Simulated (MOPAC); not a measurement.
# CH5O2Si (SMILES [CH2][SiH](O)O): a chain of runs, part 2 of 2

MOPAC 23.2.5.

## Step 5: Base: a transition-state search at PM3 (run 4)

The input, mol.mop:

```
PM3 DOUBLET UHF TS CYCLES=150 GNORM=0.1 AUX(PRECISION=9) THREADS=1
job CH5O2Si

C     -0.768018 +1     0.351973 +1    -1.113637 +1
Si     0.331197 +1     0.232901 +1     0.232014 +1
O      1.738493 +1    -0.685093 +1    -0.278247 +1
O     -0.408689 +1    -0.619472 +1     1.485771 +1
H     -1.844739 +1     0.399434 +1    -1.013103 +1
H     -0.436717 +1     0.478420 +1    -2.138437 +1
H      2.032757 +1     0.410567 +1     0.474395 +1
H      1.970402 +1    -1.513689 +1     0.116845 +1
H     -0.171749 +1    -0.392783 +1     2.369600 +1
```

Launch:

```bash
$ mopac mol.mop
```

mol.out:

```text
MOPAC v23.2.5
PM3 CALCULATION RESULTS
[...]
 *  GNORM      - EXIT WHEN GRADIENT NORM DROPS BELOW 0.100
[...]
           Empirical Formula: C H5 O2 Si  =     9 atoms
      MOLECULAR POINT GROUP   :   C1
[...]
 CYCLE:     1 TIME:   0.066 TIME LEFT:  2.00D  GRAD.:    42.107 HEAT: -65.38808
[...]
 CYCLE:    12 TIME:   0.004 TIME LEFT:  2.00D  GRAD.:     0.067 HEAT: -64.81688
[...]
     SCF FIELD WAS ACHIEVED
[...]
          FINAL HEAT OF FORMATION =        -64.81688 KCAL/MOL =    -271.19381 KJ/MOL
          COSMO AREA              =        109.39 SQUARE ANGSTROMS
          COSMO VOLUME            =         96.16 CUBIC ANGSTROMS
          GRADIENT NORM           =          0.06691          =       0.02230 PER ATOM
          IONIZATION POTENTIAL    =          7.491647 EV
          ALPHA SOMO LUMO (EV)    =         -7.730 -0.232
          BETA  SOMO LUMO (EV)    =         -7.492  0.421
          NO. OF ALPHA ELECTRONS  =         13
          NO. OF BETA  ELECTRONS  =         12
          MOLECULAR WEIGHT        =         77.1348         POINT GROUP:  C1
[...]
                             CARTESIAN COORDINATES
   1    C       -0.788164449     0.372699095    -1.119398163
   2   Si        0.310979876     0.186903135     0.207329116
   3    O        1.769809406    -0.687274703    -0.228627653
   4    O       -0.410508322    -0.632206766     1.492661545
   5    H       -1.854161607     0.526522259    -0.994702426
   6    H       -0.472290948     0.508480308    -2.147533464
   7    H        2.034921954     0.434252904     0.349855754
   8    H        2.071528821    -1.499536382     0.162751711
   9    H       -0.171298435    -0.357075821     2.363974386
           Empirical Formula: C H5 O2 Si  =     9 atoms
      MOLECULAR POINT GROUP   :   C1
[...]
              NET ATOMIC CHARGES AND DIPOLE CONTRIBUTIONS
  ATOM NO.   TYPE          CHARGE      No. of ELECS.   s-Pop       p-Pop
    1          C          -0.376595        4.3766     1.25608     3.12051
    2         Si           0.555552        3.4444     1.12703     2.31742
    3          O          -0.402377        6.4024     1.78339     4.61899
    4          O          -0.479754        6.4798     1.75874     4.72102
    5          H           0.078328        0.9217     0.92167
    6          H           0.077723        0.9223     0.92228
    7          H           0.167225        0.8328     0.83277
    8          H           0.182475        0.8175     0.81752
    9          H           0.197422        0.8026     0.80258
 DIPOLE           X         Y         Z       TOTAL
 POINT-CHG.     2.195     1.694     1.070     2.971
 HYBRID        -0.751    -1.579     0.132     1.753
 SUM            1.444     0.115     1.201     1.882
[...]
                    (S**2)  =    1.142790
[...]
 * JOB ENDED NORMALLY *
[...]
```

Wall time 0.16 s (1 thread of Arm Neoverse N1, shared host).

Step by step:

```csv
step,energy from the first frame kept (eV),largest force (eV/Å)
0,0.0000,1.3752
1,0.0368,0.1111
2,0.0320,0.1248
3,0.0255,0.0919
4,0.0253,0.1048
5,0.0249,0.0249
6,0.0248,0.0372
7,0.0248,0.0422
8,0.0248,0.0140
9,0.0248,0.0056
10,0.0248,0.0226
11,0.0248,0.0014
```

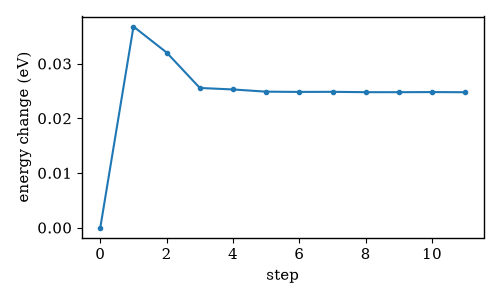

Energy along the run.

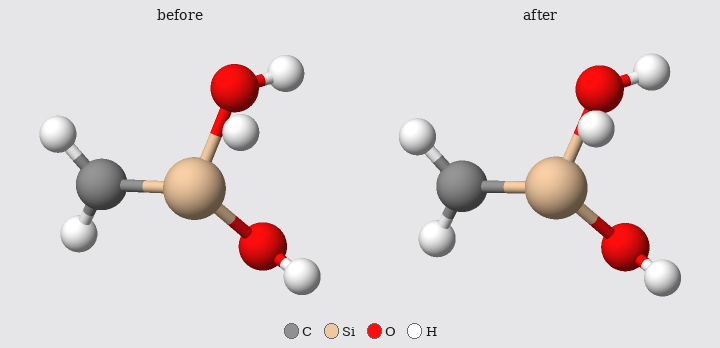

Before and after, at one scale.

After the run. Bond lengths: C1–Si2 1.733 Å, Si2–O3 1.756 Å, Si2–O4 1.686 Å, C1–H5 1.084 Å, C1–H6 1.084 Å, O3–H8 0.951 Å, O4–H9 0.945 Å. Angles: C1–Si2–O3 113.0°, C1–Si2–O4 111.4°, O3–Si2–O4 107.6°, Si2–C1–H5 123.4°, Si2–C1–H6 123.7°, Si2–O3–H8 125.9°, Si2–O4–H9 117.0°, H5–C1–H6 112.2°. A long bond or contact: Si2–H7 1.747 Å.

## Step 6: Base: vibrational wavenumbers at PM3 (run 5)

The input, input.mop:

```
pm3 uhf force doublet aux(precision=9) threads=1
CH5O2Si

C -0.788164 1 0.372699 1 -1.119398 1
Si 0.310980 1 0.186903 1 0.207329 1
O 1.769809 1 -0.687275 1 -0.228628 1
O -0.410508 1 -0.632207 1 1.492662 1
H -1.854162 1 0.526522 1 -0.994702 1
H -0.472291 1 0.508480 1 -2.147533 1
H 2.034922 1 0.434253 1 0.349856 1
H 2.071529 1 -1.499536 1 0.162752 1
H -0.171298 1 -0.357076 1 2.363974 1
```

Launch:

```bash
$ mopac input.mop
```

input.out:

```text
MOPAC v23.2.5
PM3 CALCULATION RESULTS
[...]
           Empirical Formula: C H5 O2 Si  =     9 atoms
      MOLECULAR POINT GROUP   :   C1
[...]
 DIPOLE           X         Y         Z       TOTAL
 POINT-CHG.     2.030    -0.083     2.169     2.972
 HYBRID        -0.206     0.228    -1.726     1.753
 SUM            1.824     0.145     0.443     1.883
          GRADIENT NORM =   0.13656
[...]
         ENERGY IS NOT MEANINGFULL. ZERO POINT ENERGY PRINTED
[...]
 FREQUENCY         -2558.93         O 3 -- H 7         -51.6% (-97.5%)     96.0%
[...]
 FREQUENCY           185.50         Si2 -- O 4         +31.2% (159.7%)      0.2%
[...]
 FREQUENCY          3170.32         C 1 -- H 5         +51.4% ( 73.5%)     97.5%
[...]
 FREQUENCY          3190.73         C 1 -- H 6         +51.9% ( 71.1%)     97.1%
[...]
 FREQUENCY          3823.70         O 3 -- H 8         +99.3% ( 99.9%)     99.9%
[...]
 FREQUENCY          3924.48         O 4 -- H 9         +99.6% (100.0%)     99.9%
[...]
           FORCE CONSTANT IN CARTESIAN COORDINATES (Millidynes/A)
    ATOM   CHEMICAL       X               Y               Z
   NUMBER   SYMBOL  FORCE CONSTANT  FORCE CONSTANT  FORCE CONSTANT
      1       C        6.109035        6.205784        2.726289
      2      Si        4.610979        4.729420        3.973731
      3       O        3.832001        3.572974        2.741425
      4       O        6.878760        3.769673        3.639443
      5       H        2.101217        3.402031        0.866921
      6       H        2.124417        2.868090        1.375071
      7       H        0.572050       -1.580646       -1.217950
      8       H        3.221862        1.520533        3.996737
      9       H        6.032399        2.567938        0.557051
[...]
 * JOB ENDED NORMALLY *
[...]
```

It took 0.24 s on 1 thread of Arm Neoverse N1, shared host.

## Step 7: Base: the intrinsic reaction coordinate at PM3 (path step 0.1 angstrom) (run 6)

The input, run.mop:

```
PM3 UHF CYCLES=60 X-PRIORITY=0.1 IRC=1* DOUBLET AUX(PRECISION=6) T=10M THREADS=1
CH5O2Si

C     -0.788164 +1     0.372699 +1    -1.119398 +1
Si     0.310980 +1     0.186903 +1     0.207329 +1
O      1.769809 +1    -0.687275 +1    -0.228628 +1
O     -0.410508 +1    -0.632207 +1     1.492662 +1
H     -1.854162 +1     0.526522 +1    -0.994702 +1
H     -0.472291 +1     0.508480 +1    -2.147533 +1
H      2.034922 +1     0.434253 +1     0.349856 +1
H      2.071529 +1    -1.499536 +1     0.162752 +1
H     -0.171298 +1    -0.357076 +1     2.363974 +1
```

Launch:

```bash
$ mopac run.mop
```

run.out:

```text
MOPAC v23.2.5
PM3 CALCULATION RESULTS
[...]
          CARTESIAN COORDINATES
    NO.       ATOM           X           Y           Z
     1         C         -0.7882      0.3727     -1.1194
     2        Si          0.3110      0.1869      0.2073
     3         O          1.7698     -0.6873     -0.2286
     4         O         -0.4105     -0.6322      1.4927
     5         H         -1.8542      0.5265     -0.9947
     6         H         -0.4723      0.5085     -2.1475
     7         H          2.0349      0.4343      0.3499
     8         H          2.0715     -1.4995      0.1628
     9         H         -0.1713     -0.3571      2.3640
           Empirical Formula: C H5 O2 Si  =     9 atoms
      MOLECULAR POINT GROUP   :   C1
[...]
 DIPOLE           X         Y         Z       TOTAL
 POINT-CHG.     2.033    -0.081     2.171     2.976
 HYBRID        -0.208     0.228    -1.728     1.755
 SUM            1.826     0.147     0.443     1.885
          GRADIENT NORM =   0.23940
[...]
     POINT   POTENTIAL  +  ENERGY LOST   =   TOTAL      ERROR    REF%   MOVEMENT
       1     -64.81688      0.00000        -64.81688   0.00000     1   %  0.0000
[...]
     POINT   POTENTIAL  +  ENERGY LOST   =   TOTAL      ERROR    REF%   MOVEMENT
       1     -64.81686      0.00000        -64.81686   0.00000     1   %  0.0000
[...]
 * JOB ENDED NORMALLY *
[...]
```

Run time: 4.5 s. Hardware: 1 thread of Arm Neoverse N1, shared host.

Step by step:

```csv
step,energy from the first frame kept (eV)
0,0.0000
3,0.0038
6,0.0121
9,0.0244
12,0.0402
15,0.0597
18,0.0827
21,0.1095
24,0.1424
27,0.1980
30,0.2968
33,0.4540
36,0.9820
39,1.2462
42,0.7073
45,0.2128
48,-0.2524
51,-0.6501
54,-0.9783
57,-1.2130
60,-1.3367
63,-1.3787
66,-1.4001
69,-1.4097
71,-1.4115
```

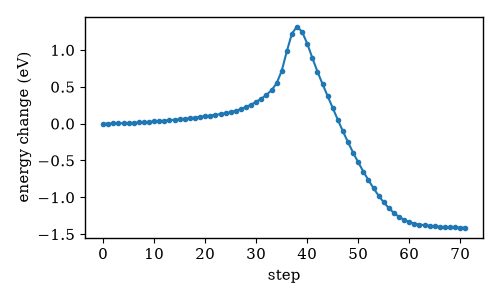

Energy along the run.

## Step 8: What came out

This closing draws on all 2 parts.

```
                                quantity                   value
               run 1, PM3: dipole moment                  0.43 D
  run 1, PM3: HOMO energy (over α and β)                -9.43 eV
  run 1, PM3: LUMO energy (over α and β)                 0.82 eV
           run 1, PM3: heat of formation         -127.8 kcal/mol
                        run 1, PM3: ⟨S²⟩                   0.782
              base, run 2: dipole moment                  4.46 D
 base, run 2: HOMO energy (over α and β)                -7.03 eV
 base, run 2: LUMO energy (over α and β)                -0.35 eV
          base, run 2: heat of formation          -95.2 kcal/mol
                       base, run 2: ⟨S²⟩                   0.821
               run 3, PM3: dipole moment                  1.60 D
  run 3, PM3: HOMO energy (over α and β)                -7.56 eV
  run 3, PM3: LUMO energy (over α and β)                -0.45 eV
           run 3, PM3: heat of formation          -65.6 kcal/mol
                        run 3, PM3: ⟨S²⟩                   1.214
              base, run 4: dipole moment                  1.88 D
 base, run 4: HOMO energy (over α and β)                -7.49 eV
 base, run 4: LUMO energy (over α and β)                -0.23 eV
          base, run 4: heat of formation          -64.8 kcal/mol
                       base, run 4: ⟨S²⟩                   1.143
          base, run 5: heat of formation          -64.8 kcal/mol
 base, run 5: lowest harmonic wavenumber  2559i cm⁻¹ (imaginary)
base, run 5: highest harmonic wavenumber               3924 cm⁻¹
          base, run 6: heat of formation          -64.8 kcal/mol
```

In words: The optimisation (run 1, PM3) took 38 steps and changed the energy by -0.261 eV. The optimisation (base, run 2) took 56 steps and changed the energy by -0.986 eV. ⟨S²⟩ (run 3, PM3) is 1.21 where a pure doublet has 0.75: the reference is spin-contaminated. ⟨S²⟩ (base, run 4) is 1.14 where a pure doublet has 0.75: the reference is spin-contaminated. 1 mode is imaginary (lowest 2559i cm⁻¹): a first-order saddle point.
